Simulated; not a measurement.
# Structure: Puckered GeS monolayer

Puckered GeS monolayer; a = 4.284 Å and b = 3.687 Å in the plane. Cell and atoms were relaxed with PBE with D3(BJ) dispersion.

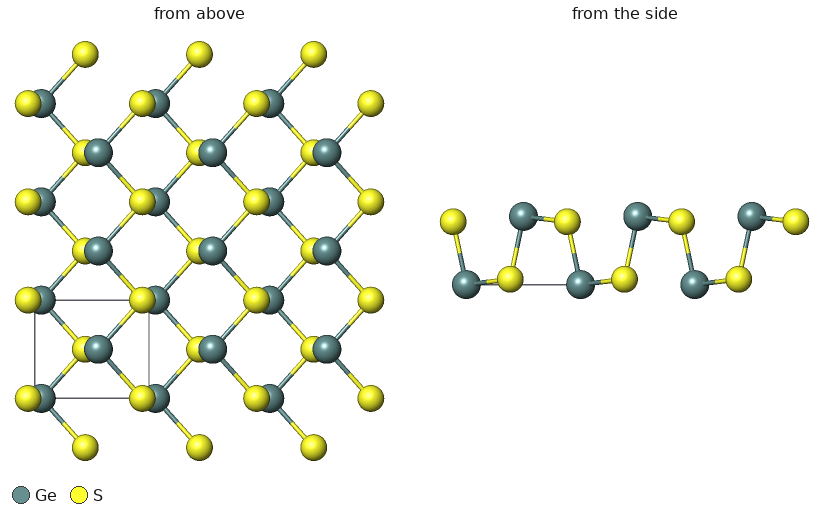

From bottom to top the planes hold Ge and S, Ge and S, and the layer measures 2.56 Å from the lowest to the highest nuclei. Each Ge has three S neighbours, 2.41–2.48 Å away.

Cost of the run (cell relaxation, PBE-D3(BJ), GeS, 4 atoms, k-mesh 8×8×1, cutoff 420 eV): 1.7 min of wall time on 2 threads of Arm Neoverse V2, shared host.
